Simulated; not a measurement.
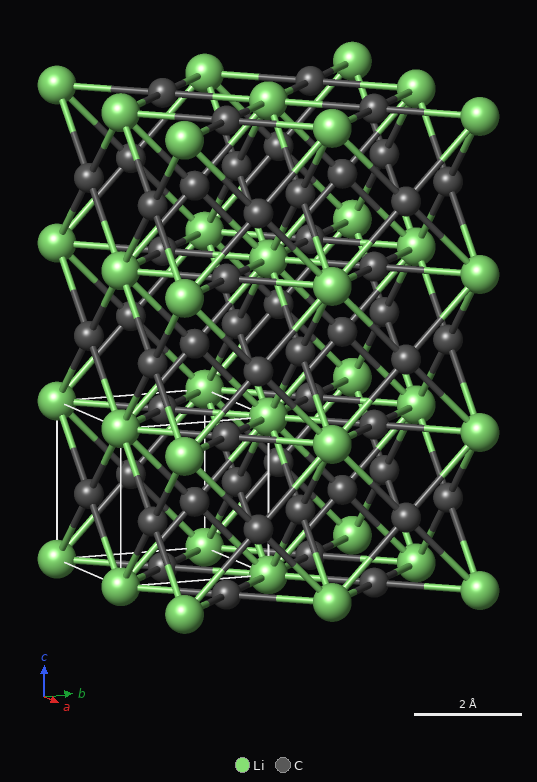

Figure 1. The structure as given in the input (ball-and-stick view of the cell of the calculation, repeated 2 × 2 × 3, seen slightly off an axis).

## Run report: LiC3, single-point calculation

LiC3 (Pm-3m, 4 atoms in the cell), computed with DFT, RPBE, plane waves, PAW, no spin polarisation.

The structure was made by swapping elements on the sites of another compound; it need not be a known phase.

### The program's output
```
Engine: dft, aarch64-unknown-linux-gnu
Pseudopotentials: kind: paw
Pseudopotential: Li, paw, valence charge 3, recommended cutoff 420 eV (normal), Li.paw
Pseudopotential: C, paw, valence charge 4, recommended cutoff 420 eV (normal), C.paw
Functional definition: RPBE
  parameter kappa = 0.804
  parameter beta = 0.06672455060314922
  exchange = rpbe_x(kappa = kappa, mu = beta*pi^2/3)
  correlation = pbe_c(beta = beta)
Crystal: 4 atoms, lattice volume = 27.538 Å³
Basis set: ecut = 420 eV, 515 PW (Γ), exchange–correlation on 48×48×48 points (8 copies of the dense FFT grid, shifted against one another)
Bands: 12, of which v1, the nominal top of the filled ones, is band 8 counted from 1 (7 counted from 0)
Symmetry: 48 space group operations
Space group: Pm-3m (ITA 221), of the structure as read, at distance tolerance 3.0e-5 Å
k-points: 220 of 8000
Non-local potential: Li, projectors of the file, l = 0: 3, l = 1: 2, l = 2: 1
Non-local potential: C, projectors of the file, l = 0: 2, l = 1: 2, l = 2: 1
PAW form: soft (Blöchl's): semilocal exchange-correlation on the pseudo side does not see the compensation charge
PAW frozen core: C, regenerated for the run's functional, and the local potential with it (the file was generated under x = pbe(κ = 0.804, μ = 0.2195149727645171), c = pbe(β = 0.06672455060314922))
PAW one-centre angular grid: Li, 110 points (default); XC on 64 Gauss nodes
PAW one-centre angular grid: C, 110 points (default); XC on 64 Gauss nodes
Initial density: superposition of atomic densities (neutral atoms: chi_scale 0, normalization atom), corrected by the library's trained network
Initial wavefunctions: pseudopotential atomic-orbital guess
Functional: x = rpbe, c = pbe(β = 0.06672455060314922)
SCF iter   1: F=—  HF=-951.236042 eV  |F-HF|=—  |Δ(HF+E_count)|=         —  Δρ=4.21e-3  dr2=1.19e-3  ethr=1.77e-3  ⟨swp⟩=5.0  Hψ=14361  notcnv=0
preconditioner: auto → none  [metal: Δε(μ)=0.010 eV  Ē_g=10.385 eV  σ=0.100 eV  W_gap=0.05  n_scr=6 (ndim 8)  ℏωp=25.5 eV  f_vac=0.000  D(μ)=1.52/eV (n_scr^D=18)  sad-step TF]
SCF iter   2: F=—  HF=-951.235844 eV  |F-HF|=—  |Δ(HF+E_count)|=   1.99e-4  Δρ=2.36e-3  dr2=4.09e-4  ethr=7.94e-6  ⟨swp⟩=2.0  Hψ=4662  notcnv=0
SCF iter   3: F=—  HF=-951.236118 eV  |F-HF|=—  |Δ(HF+E_count)|=   2.74e-4  Δρ=2.77e-4  dr2=7.20e-6  ethr=2.73e-6  ⟨swp⟩=3.0  Hψ=4246  notcnv=0
SCF iter   4: F=—  HF=-951.236097 eV  |F-HF|=—  |Δ(HF+E_count)|=   2.12e-5  Δρ=1.46e-5  dr2=6.44e-8  ethr=4.80e-8  ⟨swp⟩=2.5  Hψ=4347  notcnv=0
iter 5 did not close the SCF: its close was put off for the readings that it lacked (scf_convergence_deferred on its scf_iter line)
SCF iter   5: F=-951.236097 eV  HF=-951.236097 eV  |F-HF|=2.37e-9  |Δ(HF+E_count)|=   2.36e-8  Δρ=3.81e-6  dr2=1.11e-9  ethr=4.29e-10  ⟨swp⟩=2.0  Hψ=4037  notcnv=0
SCF iter   6: F=-951.236097 eV  HF=-951.236097 eV  |F-HF|=8.64e-12  |Δ(HF+E_count)|=   2.68e-9  Δρ=3.19e-7  dr2=1.65e-11  ethr=7.38e-12  ⟨swp⟩=1.5  Hψ=8396  notcnv=0
SCF 1 converged in 6 iterations: F = -951.236097 eV  dr2 = 1.65e-11
  greatest PAW one-centre occupation: 1.000 electrons in one spin orbital (limit 2), on the Li atom at site 0 (counted from 0), in its partial waves of l = 0
SCF converged after 6 iterations
Free energy (F): -951.236097 eV
Harris-Foulkes:  -951.236097 eV  (|F-HF|=8.64e-12)
Internal energy: -951.228495 eV  (E = F + TS)
E sigma→0 (E₀):  -951.232296 eV
Entropy (-TS):   -0.007601 eV (-1.900 meV/atom)
Fermi energy:    9.776001 eV
--- Per-component energies (eV) ---
  E_band       = -32.852495
  E_kinetic    = 263.150294
  E_local      = -218.998499  (includes V_loc(G=0)·N_el)
  E_nonlocal   = 49.922525
  E_hartree    = 42.979003
  E_xc         = -151.501852
  E_vxc        = -187.868540  (∫ρ·V_xc dr)
  E_paw        = -317.818149  (= ΣΔE_a)
  E_vpaw       = -25.016306  (= ΣTr[D̂ρ^β])
  E_aug_tail   = 0.000027  (compensation charges beyond the density's cutoff)
  E_ewald      = -618.917402
  E_core_change = -0.044443  (= ΣΔE_core)
  E_smearing   = -0.007601  (= −TS)
  E_closure    = 0.000000  (closes the sum)
  Σ components = -951.236097   (vs F -951.236097, Δ=0.00e0)
--- Forces (eV/Å), atoms counted from 1 ---
  atom   1  Li    -0.00000000     0.00000000     0.00000000
  atom   2  C      0.00000000     0.00000000     0.00000000
  atom   3  C      0.00000000    -0.00000000    -0.00000000
  atom   4  C      0.00000000    -0.00000000     0.00000000
  max |Σ_I F_I| component: 6.34e-30 eV/Å
--- Stress (GPa, compression-positive) ---
        4.453361       0.000000       0.000000
        0.000000       4.453361       0.000000
        0.000000       0.000000       4.453361
  P = ⅓ Tr σ = 4.4534 GPa (44.534 kbar)
--- Band table (eV; the first three rows and the last of 220) ---
  k-point 0: bands = ["-35.4106", "-7.4137", "3.9475", "3.9475", "4.2866", "5.2707", "5.2707", "12.5986", "12.5986", "12.6907", "15.7903", "15.8874"]
  k-point 1: bands = ["-35.4099", "-7.3568", "3.0813", "4.0065", "4.3361", "5.3174", "6.1359", "12.3897", "12.5029", "12.6624", "15.5861", "15.7829"]
  k-point 2: bands = ["-35.4087", "-7.2438", "2.1428", "4.1230", "4.4619", "5.4102", "7.0414", "12.0641", "12.2965", "12.5217", "15.3181", "15.6170"]
  k-point 219: bands = ["-35.3734", "0.1344", "0.6250", "0.6250", "1.3182", "3.0020", "3.0020", "3.1112", "16.9153", "16.9153", "16.9676", "16.9847"]
```

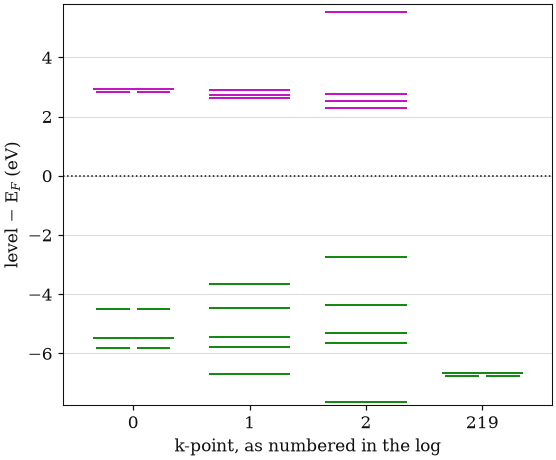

Figure 2. Kohn–Sham levels near the Fermi level (dotted) at the few k-points that the log prints; levels within 0.02 eV of each other stand side by side. The system is metallic on the full mesh.

This output came from the following input.

### Input
```yaml
crystal:
  lattice:
    - [3.0197873092, 0.0, 0.0]
    - [0.0, 3.0197873092, 0.0]
    - [0.0, 0.0, 3.0197873092]
  atoms:
    - { symbol: Li, position: [0.0, 0.0, 0.0] }
    - { symbol: C, position: [0.0, 0.5, 0.5] }
    - { symbol: C, position: [0.5, 0.0, 0.5] }
    - { symbol: C, position: [0.5, 0.5, 0.0] }
basis:
  ecutwfc: 420
kpoints:
  mp_grid: { grid: [20, 20, 20], shift: [0.5, 0.5, 0.5] }
hamiltonian:
  xc: rpbe
scf:
  occupations: { method: gaussian, width: 0.1 }
output:
  forces: true
  eigenvalues: true
  stress: true
```

Run as:
```bash
dft run input.yaml --threads 1 --pin off --max-ram 2560MiB --backend cpu --events-out ev --progress --plain --runs-dir out
```

### Summary

- outcome: converged
- space group (tolerance 0.01 Å): Pm-3m (221)
- electrons treated: 15
- free energy: −951.2361 eV
- Fermi energy: 9.776 eV
- gap on the k-point mesh: none (metallic)
- pressure: 4.45 GPa
- largest force (length of the vector): under 0.001 eV/Å
- hardware: 1 thread of Arm Neoverse V1, 24 GiB of memory available, shared host
- wall time: 4.5 s
- peak memory: 0.33 GiB

Settings chosen away from the usual ones: kpoints.mp_grid.grid set to [20, 20, 20] (from [16, 16, 16]); kpoints.mp_grid.shift set to [0.5, 0.5, 0.5]; hamiltonian.xc set to rpbe (from pbe).
